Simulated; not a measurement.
# Conductance against length: SiH2(OSiH2)1 chain with thiolate ends, between Au (111) faces with adatoms, and longer members

Aim: the decay constant of the conductance with molecular length.

Main program and level: unnamed code; DFT PBE, plane waves, PAW; relaxation of a junction, electrodes held but for their tips, in the first sound run; inputs show where later runs differ.

## 1. The starting structure

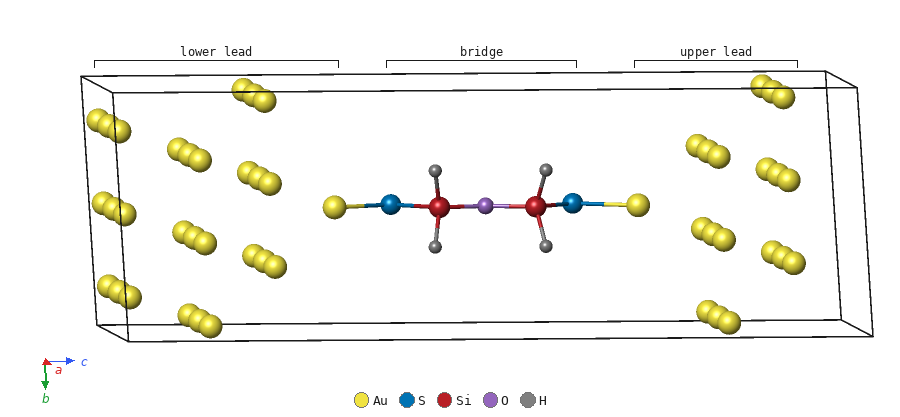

The cell as given, from the side, with the c axis across the page (gold yellow, sulfur blue, silicon red, oxygen purple, hydrogen grey).

The cell holds 56 atoms: 47 Au, 2 S, 2 Si, 1 O and 4 H. Its edges and angles: a = 8.825 Å, b = 8.825 Å, c = 23.765 Å, α = 90.0°, β = 90.0°, γ = 60.0°. Electrodes: Au (111) 3x3 face with an adatom; the apex atoms were set 9.690 Å apart; the free molecule is S[SiH2]O[SiH2]S. Regions: lower lead, 28 atoms (28 Au); bridge, 9 atoms (2 S, 2 Si, 1 O and 4 H); upper lead, 19 atoms (19 Au). The structure is stacked along c, and the current runs across the ab planes.

## 2. Relaxing the junction, 56 atoms, molecule siloxane 1, thiolate ends, units 1

The bridge and the electrodes' tips relax, while 45 atoms stay at the lead's spacing, so that the ends still repeat as a lead.

input.yaml

```yaml
crystal:
  lattice:
    - [8.8246926292, 0.0, 0.0]
    - [4.4123463146, 7.6424079975, 0.0]
    - [0.0, 0.0, 23.7647266766]
  atoms:
    - { symbol: Au, position: [0.833333333, 0.833333333, 0.0] }
    - { symbol: Au, position: [0.833333333, 0.166666667, 0.0] }
    - { symbol: Au, position: [0.833333333, 0.5, 0.0] }
    - { symbol: Au, position: [0.166666667, 0.833333333, 0.0] }
    - { symbol: Au, position: [0.166666667, 0.166666667, 0.0] }
    - { symbol: Au, position: [0.166666667, 0.5, 0.0] }
    - { symbol: Au, position: [0.5, 0.833333333, 0.0] }
    - { symbol: Au, position: [0.5, 0.166666667, 0.0] }
    - { symbol: Au, position: [0.5, 0.5, 0.0] }
    - { symbol: Au, position: [0.944444444, 0.944444444, 0.10106479] }
    - { symbol: Au, position: [0.944444444, 0.277777778, 0.10106479] }
    - { symbol: Au, position: [0.944444444, 0.611111111, 0.10106479] }
    - { symbol: Au, position: [0.277777778, 0.944444444, 0.10106479] }
    - { symbol: Au, position: [0.277777778, 0.277777778, 0.10106479] }
    - { symbol: Au, position: [0.277777778, 0.611111111, 0.10106479] }
    - { symbol: Au, position: [0.611111111, 0.944444444, 0.10106479] }
    - { symbol: Au, position: [0.611111111, 0.277777778, 0.10106479] }
    - { symbol: Au, position: [0.611111111, 0.611111111, 0.10106479] }
    - { symbol: Au, position: [0.055555556, 0.055555556, 0.202129581] }
    - { symbol: Au, position: [0.055555556, 0.388888889, 0.202129581] }
    - { symbol: Au, position: [0.055555556, 0.722222222, 0.202129581] }
    - { symbol: Au, position: [0.388888889, 0.055555556, 0.202129581] }
    - { symbol: Au, position: [0.388888889, 0.388888889, 0.202129581] }
    - { symbol: Au, position: [0.388888889, 0.722222222, 0.202129581] }
    - { symbol: Au, position: [0.722222222, 0.055555556, 0.202129581] }
    - { symbol: Au, position: [0.722222222, 0.388888889, 0.202129581] }
    - { symbol: Au, position: [0.722222222, 0.722222222, 0.202129581] }
    - { symbol: Au, position: [0.5, 0.5, 0.296119836] }
    - { symbol: S, position: [0.354890107, 0.499976458, 0.377807343] }
    - { symbol: Si, position: [0.540529994, 0.500000909, 0.435315911] }
    - { symbol: O, position: [0.473543411, 0.50000289, 0.500000038] }
    - { symbol: Si, position: [0.540531151, 0.499997957, 0.564684184] }
    - { symbol: S, position: [0.35486633, 0.500022563, 0.622192834] }
    - { symbol: H, position: [0.554635386, 0.658297387, 0.425585386] }
    - { symbol: H, position: [0.712947881, 0.341721571, 0.425588783] }
    - { symbol: H, position: [0.712932541, 0.341697987, 0.574413528] }
    - { symbol: H, position: [0.55467285, 0.658275814, 0.574411629] }
    - { symbol: Au, position: [0.5, 0.5, 0.703880164] }
    - { symbol: Au, position: [0.277777778, 0.277777778, 0.797870419] }
    - { symbol: Au, position: [0.277777778, 0.611111111, 0.797870419] }
    - { symbol: Au, position: [0.277777778, 0.944444444, 0.797870419] }
    - { symbol: Au, position: [0.611111111, 0.277777778, 0.797870419] }
    - { symbol: Au, position: [0.611111111, 0.611111111, 0.797870419] }
    - { symbol: Au, position: [0.611111111, 0.944444444, 0.797870419] }
    - { symbol: Au, position: [0.944444444, 0.277777778, 0.797870419] }
    - { symbol: Au, position: [0.944444444, 0.611111111, 0.797870419] }
    - { symbol: Au, position: [0.944444444, 0.944444444, 0.797870419] }
    - { symbol: Au, position: [0.388888889, 0.388888889, 0.89893521] }
    - { symbol: Au, position: [0.388888889, 0.722222222, 0.89893521] }
    - { symbol: Au, position: [0.388888889, 0.055555556, 0.89893521] }
    - { symbol: Au, position: [0.722222222, 0.388888889, 0.89893521] }
    - { symbol: Au, position: [0.722222222, 0.722222222, 0.89893521] }
    - { symbol: Au, position: [0.722222222, 0.055555556, 0.89893521] }
    - { symbol: Au, position: [0.055555556, 0.388888889, 0.89893521] }
    - { symbol: Au, position: [0.055555556, 0.722222222, 0.89893521] }
    - { symbol: Au, position: [0.055555556, 0.055555556, 0.89893521] }
kpoints:
  mp_grid: { grid: [2, 2, 1] }
scf:
  occupations: { method: fermi_dirac, width: 0.1 }
hamiltonian:
  xc: pbe
relax:
  constraints:
    - { sites: [0, 1, 2, 3, 4, 5, 6, 7, 8, 9, 10, 11, 12, 13, 14, 15, 16, 17, 18, 19, 20, 21, 22, 23, 24, 25, 26, 38, 39, 40, 41, 42, 43, 44, 45, 46, 47, 48, 49, 50, 51, 52, 53, 54, 55] }
  f_tol: 0.05
  max_steps: 35
```

Command:

```sh
$ dft run input.yaml --threads 16 --pin off --max-ram 61440MiB --backend cuda --events-out ev --progress --plain --runs-dir out
```

Numbers of over 12 decimals in the logs are rounded to 6 here.

Log:

```text
Warning: the atoms were moved onto the symmetric positions of the space group found under crystal.symmetry.tolerance 1.0e-5 (fractional; no operation is sought that the atoms, as they stand in a round, miss by more than twice it, and no atom is moved by as much as it), and the run uses the moved positions. Before a round's move an operation carried an atom to 4.78e-5 Å from where it should land, the largest such dist [...]
Engine: dft, aarch64-unknown-linux-gnu
Pseudopotentials: kind: paw
Pseudopotential: Au, paw, valence charge 19, recommended cutoff 420 eV (normal), Au.paw
Pseudopotential: S, paw, valence charge 6, recommended cutoff 420 eV (normal), S.paw
Pseudopotential: Si, paw, valence charge 4, recommended cutoff 420 eV (normal), Si.paw
Pseudopotential: O, paw, valence charge 6, recommended cutoff 420 eV (normal), O.paw
Pseudopotential: H, paw, valence charge 1, recommended cutoff 420 eV (normal), H.paw
Functional definition: PBE
  parameter kappa = 0.804
  parameter beta = 0.066725
  exchange = pbe_x(kappa = kappa, mu = beta*pi^2/3)
  correlation = pbe_c(beta = beta)
device memory: the entry about to start is reckoned to put 13.8 GiB on a device that reports 182.5 GiB free
GPU FFT provider: cuFFT
GPU libraries: cuBLAS 13.8.1, cuFFT 12.4.0, cuSOLVER 12.3.2
GPU matrix products: emulated (plane waves: as basis.precision tells), large ones in fixed point in workspaces of 1.00 GiB
Crystal: 56 atoms, lattice volume = 1602.738 Å³
Basis set: ecut = 420 eV, 31465 PW (Γ), exchange–correlation on 120×120×320 points (8 copies of the dense FFT grid, shifted against one another)
Bands: 554, of which v1, the nominal top of the filled ones, is band 462 counted from 1 (461 counted from 0)
Symmetry: 2 space group operations
Space group: C2 (ITA 5), of the structure as read, at distance tolerance 1.2e-4 Å
k-points: 3 of 4
Non-local potential: Au, projectors of the file, l = 0: 3, l = 1: 2, l = 2: 2, l = 3: 1
Non-local potential: S, projectors of the file, l = 0: 2, l = 1: 2, l = 2: 2
Non-local potential: Si, projectors of the file, l = 0: 2, l = 1: 2, l = 2: 2
Non-local potential: O, projectors of the file, l = 0: 2, l = 1: 2, l = 2: 1
Non-local potential: H, projectors of the file, l = 0: 2, l = 1: 1
PAW form: soft (Blöchl's): semilocal exchange-correlation on the pseudo side does not see the compensation charge
PAW one-centre angular grid: Au, 590 points (default); XC on 64 Gauss nodes
PAW one-centre angular grid: S, 110 points (default); XC on 64 Gauss nodes
PAW one-centre angular grid: Si, 110 points (default); XC on 64 Gauss nodes
PAW one-centre angular grid: O, 110 points (default); XC on 64 Gauss nodes
PAW one-centre angular grid: H, 110 points (default); XC on 64 Gauss nodes
Initial density: superposition of atomic densities (neutral atoms: chi_scale 0, normalization atom), corrected by the library's trained network
Initial wavefunctions: pseudopotential atomic-orbital guess
GPU buffer pool allocated for 576000 grid points (all kernels)
GPU transforms: local potential and band sums: pruned to the plane-wave sphere, on 60×60×160
Functional: x = pbe(κ = 0.804, μ = 0.219515), c = pbe(β = 0.066725)
SCF iter   1: F=—  HF=-621719.779724 eV  |F-HF|=—  |Δ(HF+E_count)|=         —  Δρ=4.52e-3  dr2=5.94e0  ethr=1.77e-3  ⟨swp⟩=7.0  Hψ=6511  notcnv=0  defer=90
preconditioner: auto → LDOS  [metal: Δε(μ)=0.085 eV  Ē_g=8.834 eV  σ=0.100 eV  W_gap=0.21  n_scr=426 (ndim 8)  ℏωp=21.7 eV  f_vac=0.373  D(μ)=33.81/eV (n_scr^D=200)  β→1.0]
SCF iter   2: F=—  HF=-621719.497884 eV  |F-HF|=—  |Δ(HF+E_count)|=   2.82e-1  Δρ=4.19e-3  dr2=1.09e0  ethr=6.44e-4  ⟨swp⟩=1.7  Hψ=1921  notcnv=0  defer=188
SCF iter   3: F=—  HF=-621719.438178 eV  |F-HF|=—  |Δ(HF+E_count)|=   5.97e-2  Δρ=1.14e-3  dr2=2.68e-1  ethr=1.18e-4  ⟨swp⟩=2.0  Hψ=1919  notcnv=0  defer=179
SCF iter   4: F=—  HF=-621719.442282 eV  |F-HF|=—  |Δ(HF+E_count)|=   4.10e-3  Δρ=6.91e-4  dr2=2.33e-2  ethr=2.90e-5  ⟨swp⟩=2.0  Hψ=2284  notcnv=0  defer=179
SCF iter   5: F=—  HF=-621719.441901 eV  |F-HF|=—  |Δ(HF+E_count)|=   3.81e-4  Δρ=3.80e-4  dr2=1.30e-2  ethr=2.52e-6  ⟨swp⟩=2.0  Hψ=2421  notcnv=0  defer=179
SCF iter   6: F=—  HF=-621719.441052 eV  |F-HF|=—  |Δ(HF+E_count)|=   8.49e-4  Δρ=2.63e-4  dr2=1.38e-3  ethr=1.41e-6  ⟨swp⟩=2.0  Hψ=2350  notcnv=0  defer=181
SCF iter   7: F=—  HF=-621719.440787 eV  |F-HF|=—  |Δ(HF+E_count)|=   2.65e-4  Δρ=4.78e-5  dr2=2.13e-4  ethr=1.49e-7  ⟨swp⟩=2.7  Hψ=2920  notcnv=0  defer=181
SCF iter   8: F=-621719.440762 eV  HF=-621719.440773 eV  |F-HF|=1.08e-5  |Δ(HF+E_count)|=   1.48e-5  Δρ=1.71e-5  dr2=1.24e-5  ethr=6.77e-9  ⟨swp⟩=3.0  Hψ=5581  notcnv=0
SCF 1 converged in 8 iterations: F = -621719.440762 eV  dr2 = 1.24e-5
  greatest PAW one-centre occupation: 1.000 electrons in one spin orbital (limit 2), on the Au atom at site 42 (counted from 0), in its partial waves of l = 0
relax step   1: F+E_penalty+E_count = -621719.44076182 eV  Δ(F+E_penalty+E_count) = +0.000e0 eV  max|allowed force component| = 2.618e-1 eV/Å  Δτ_max = 0.0000 Å  (8 SCF iters, dr2 threshold 6.25e-5 eV, accepted)
device memory: the entry about to start is reckoned to put 13.0 GiB (of the 13.8 GiB reckoned in all, the device holds 0.8 GiB already) on a device that reports 181.7 GiB free
GPU FFT provider: cuFFT
GPU libraries: cuBLAS 13.8.1, cuFFT 12.4.0, cuSOLVER 12.3.2
GPU matrix products: emulated (plane waves: as basis.precision tells), large ones in fixed point in workspaces of 1.00 GiB
Initial density: handed on by an earlier stage of this run
Initial wavefunctions: those handed on with the density
GPU buffer pool allocated for 576000 grid points (all kernels)
GPU transforms: local potential and band sums: pruned to the plane-wave sphere, on 60×60×160
iter 1 solved again at ethr=6.71e-5 eV; its pass at ethr=3.10e-3 eV (dr2=6.19e-1 eV) is discarded
SCF iter   1: F=—  HF=-621719.602761 eV  |F-HF|=—  |Δ(HF+E_count)|=         —  Δρ=6.96e-3  dr2=6.21e-1  ethr=6.71e-5  ⟨swp⟩=1.3  Hψ=6096  notcnv=0  defer=184
preconditioner: auto → LDOS  [metal: Δε(μ)=0.128 eV  Ē_g=8.921 eV  σ=0.100 eV  W_gap=0.30  n_scr=426 (ndim 8)  ℏωp=21.7 eV  f_vac=0.375  D(μ)=31.91/eV (n_scr^D=188)  β→1.0]
SCF iter   2: F=—  HF=-621719.538072 eV  |F-HF|=—  |Δ(HF+E_count)|=   6.47e-2  Δρ=1.78e-3  dr2=1.05e-1  ethr=6.71e-5  ⟨swp⟩=3.0  Hψ=2919  notcnv=0  defer=184
SCF iter   3: F=—  HF=-621719.520350 eV  |F-HF|=—  |Δ(HF+E_count)|=   1.77e-2  Δρ=6.49e-4  dr2=1.11e-2  ethr=1.14e-5  ⟨swp⟩=3.0  Hψ=3105  notcnv=0  defer=184
SCF iter   4: F=—  HF=-621719.503162 eV  |F-HF|=—  |Δ(HF+E_count)|=   1.72e-2  Δρ=1.41e-4  dr2=7.58e-4  ethr=1.20e-6  ⟨swp⟩=3.0  Hψ=3074  notcnv=0  defer=184
[...]
SCF converged after 6 iterations
Free energy (F): -621719.637188 eV
Harris-Foulkes:  -621719.637188 eV  (|F-HF|=3.33e-8)
Internal energy: -621718.610742 eV  (E = F + TS)
E sigma→0 (E₀):  -621719.123965 eV
Entropy (-TS):   -1.026446 eV (-18.329 meV/atom)
Fermi energy:    8.079303 eV
--- Per-component energies (eV) ---
  E_band       = -20537.506998
  E_kinetic    = 28909.095893
  E_local      = -945203.323522  (includes V_loc(G=0)·N_el)
  E_nonlocal   = 3658.277123
  E_hartree    = 461226.679047
  E_xc         = -11096.509767
  E_vxc        = -13296.154083  (∫ρ·V_xc dr)
  E_paw        = -458607.990715  (= ΣΔE_a)
  E_vpaw       = -17058.710369  (= ΣTr[D̂ρ^β])
  E_aug_tail   = 0.063150  (compensation charges beyond the density's cutoff)
  E_ewald      = 299395.098048
  E_smearing   = -1.026446  (= −TS)
  E_closure    = 0.000000  (closes the sum)
  Σ components = -621719.637188   (vs F -621719.637188, Δ=0.00e0)
--- Forces (eV/Å), atoms counted from 1 ---
  atom   1  Au     0.00239627    -0.00540513    -0.01040282
  atom   2  Au     0.00598053    -0.00432955     0.00249037
  atom   3  Au     0.00266712     0.00000000     0.00000000
  atom   4  Au    -0.00831423     0.00170800    -0.00119130
  atom   5  Au     0.00239627     0.00540513     0.01040282
  atom   6  Au    -0.00137198     0.00000000     0.00000000
  atom   7  Au     0.00598053     0.00432955    -0.00249037
  atom   8  Au    -0.00831423    -0.00170800     0.00119130
  atom   9  Au    -0.00374609     0.00000000     0.00000000
  atom  10  Au    -0.00594653    -0.00260865    -0.21855892
  atom  11  Au    -0.06500390     0.02761564    -0.16512178
  atom  12  Au     0.00316056     0.02035081    -0.22335666
  atom  13  Au    -0.00340569    -0.06725696    -0.16426913
  atom  14  Au     0.05509506     0.02523279    -0.17226353
  atom  15  Au     0.00028087     0.00780008    -0.30756704
  atom  16  Au     0.01012804    -0.00237083    -0.22333581
  atom  17  Au     0.00798380    -0.00211420    -0.32123044
  atom  18  Au    -0.00207442    -0.00313692    -0.32290639
  atom  19  Au     0.00121801     0.00005445     0.06733014
  atom  20  Au     0.01622699     0.00104090     0.09082685
  atom  21  Au    -0.09840046     0.05118960     0.11820560
  atom  22  Au     0.00613387     0.01579641     0.08571124
  atom  23  Au    -0.19492336    -0.13934406     0.16684763
  atom  24  Au     0.04672078     0.21599390     0.23474634
  atom  25  Au    -0.00461932    -0.10477252     0.11480361
  atom  26  Au     0.15408141    -0.08035814     0.23725560
  atom  27  Au     0.06999853     0.04119856     0.14527518
  atom  28  Au     0.00086707    -0.00057125    -0.00690344
  atom  29  S     -0.01857487    -0.00289341    -0.02127384
  atom  30  Si     0.02391363    -0.00483157    -0.00184780
  atom  31  O     -0.00722307     0.00000000     0.00000000
  atom  32  Si     0.02391363     0.00483157     0.00184780
  atom  33  S     -0.01857487     0.00289341     0.02127384
  atom  34  H      0.00271670    -0.00121618     0.00034586
  atom  35  H     -0.00089684     0.01435223     0.00073420
  atom  36  H      0.00271670     0.00121618    -0.00034586
  atom  37  H     -0.00089684    -0.01435223    -0.00073420
  atom  38  Au     0.00086707     0.00057125     0.00690344
  atom  39  Au    -0.09840046    -0.05118960    -0.11820560
  atom  40  Au    -0.19492336     0.13934406    -0.16684763
[...]
atom  45  Au     0.06999853    -0.04119856    -0.14527518
  atom  46  Au     0.01622699    -0.00104090    -0.09082685
  atom  47  Au     0.00613387    -0.01579641    -0.08571124
  atom  48  Au     0.00028087    -0.00780008     0.30756704
  atom  49  Au     0.00798380     0.00211420     0.32123044
  atom  50  Au    -0.00594653     0.00260865     0.21855892
  atom  51  Au    -0.00207442     0.00313692     0.32290639
  atom  52  Au    -0.06500390    -0.02761564     0.16512178
  atom  53  Au    -0.00340569     0.06725696     0.16426913
  atom  54  Au     0.00316056    -0.02035081     0.22335666
  atom  55  Au     0.05509506    -0.02523279     0.17226353
  atom  56  Au     0.01012804     0.00237083     0.22333581
  max |Σ_I F_I| component: 1.89e-4 eV/Å
--- Relaxed structure (12 steps of the walk, 12 accepted, 0 SCFs on fresh bases) ---
  F+E_penalty+E_count = -621719.63718759 eV   max|allowed force component| = 2.391e-2 eV/Å
  atoms:
    - { symbol: Au, position: [0.833333, 0.833333, -1.6975508064292866e-17] }
    - { symbol: Au, position: [0.833333, 0.166667, -1.6975508064292866e-17] }
    - { symbol: Au, position: [0.833333, 0.5, -1.6975508064292866e-17] }
    - { symbol: Au, position: [0.166667, 0.833333, -1.6975508064292866e-17] }
    - { symbol: Au, position: [0.166667, 0.166667, -1.6975508064292866e-17] }
    - { symbol: Au, position: [0.166667, 0.5, -1.6975508064292866e-17] }
    - { symbol: Au, position: [0.5, 0.833333, -1.6975508064292866e-17] }
    - { symbol: Au, position: [0.5, 0.166667, -1.6975508064292866e-17] }
    - { symbol: Au, position: [0.5, 0.5, -1.6975508064292866e-17] }
    - { symbol: Au, position: [0.944444, 0.944444, 0.10106479] }
    - { symbol: Au, position: [0.944444, 0.277778, 0.10106479] }
    - { symbol: Au, position: [0.944444, 0.611111, 0.10106479] }
    - { symbol: Au, position: [0.277777778, 0.944444, 0.10106479] }
    - { symbol: Au, position: [0.277778, 0.277778, 0.10106479] }
    - { symbol: Au, position: [0.277777778, 0.611111, 0.10106479] }
    - { symbol: Au, position: [0.611111, 0.944444, 0.10106479] }
    - { symbol: Au, position: [0.611111111, 0.277778, 0.10106479] }
    - { symbol: Au, position: [0.611111111, 0.611111, 0.10106479] }
    - { symbol: Au, position: [0.055556, 0.055556, 0.202130] }
    - { symbol: Au, position: [0.055556, 0.388889, 0.202130] }
    - { symbol: Au, position: [0.055556, 0.722222, 0.202130] }
    - { symbol: Au, position: [0.388889, 0.055556, 0.202130] }
    - { symbol: Au, position: [0.388888889, 0.388889, 0.202130] }
    - { symbol: Au, position: [0.388888889, 0.722222, 0.202130] }
    - { symbol: Au, position: [0.722222, 0.055556, 0.202130] }
    - { symbol: Au, position: [0.722222, 0.388889, 0.202130] }
    - { symbol: Au, position: [0.722222, 0.722222, 0.202130] }
    - { symbol: Au, position: [0.501340, 0.504099, 0.294670] }
    - { symbol: S, position: [0.444541, 0.481584, 0.387431] }
    - { symbol: Si, position: [0.641887, 0.505927, 0.432722] }
    - { symbol: O, position: [0.601367, 0.5, 0.5] }
    - { symbol: Si, position: [0.647814, 0.494073, 0.567278] }
    - { symbol: S, position: [0.426125, 0.518416, 0.612569] }
    - { symbol: H, position: [0.633249, 0.675479, 0.419644] }
    - { symbol: H, position: [0.819433, 0.356520, 0.419211] }
    - { symbol: H, position: [0.808728, 0.324521, 0.580356] }
    - { symbol: H, position: [0.675952, 0.643480, 0.580789] }
    - { symbol: Au, position: [0.505439, 0.495901, 0.705330] }
    - { symbol: Au, position: [0.277778, 0.277778, 0.797870] }
    - { symbol: Au, position: [0.277777778, 0.611111, 0.797870] }
    - { symbol: Au, position: [0.277777778, 0.944444, 0.797870] }
    - { symbol: Au, position: [0.611111111, 0.277778, 0.797870] }
    - { symbol: Au, position: [0.611111111, 0.611111, 0.797870] }
    - { symbol: Au, position: [0.611111, 0.944444, 0.797870] }
    - { symbol: Au, position: [0.944444, 0.277778, 0.797870] }
    - { symbol: Au, position: [0.944444, 0.611111, 0.797870] }
    - { symbol: Au, position: [0.944444, 0.944444, 0.797870] }
    - { symbol: Au, position: [0.388888889, 0.388889, 0.89893521] }
    - { symbol: Au, position: [0.388888889, 0.722222, 0.89893521] }
    - { symbol: Au, position: [0.388889, 0.055556, 0.89893521] }
    - { symbol: Au, position: [0.722222, 0.388889, 0.89893521] }
    - { symbol: Au, position: [0.722222, 0.722222, 0.89893521] }
    - { symbol: Au, position: [0.722222, 0.055556, 0.89893521] }
    - { symbol: Au, position: [0.055556, 0.388889, 0.89893521] }
    - { symbol: Au, position: [0.055556, 0.722222, 0.89893521] }
    - { symbol: Au, position: [0.055556, 0.055556, 0.89893521] }
```

Run time: 14 s. Hardware: 1 × NVIDIA GB200 with 16 threads of Arm Neoverse V2, shared host; peak memory 1.6 GiB; 40 s of CPU time.

This run has no spin polarisation although its electron count is odd.

[end of part 1 of 4]

[Logs are printed without paths, hosts, clocks, repeated set-up lines and the standing remarks that a program may print on its own settings, such as how far it seeks lower states.]

[Hosts, paths, dates, database ids (printed as entryN), source tags and the programs' standing remarks are cut or masked in the printed files.]
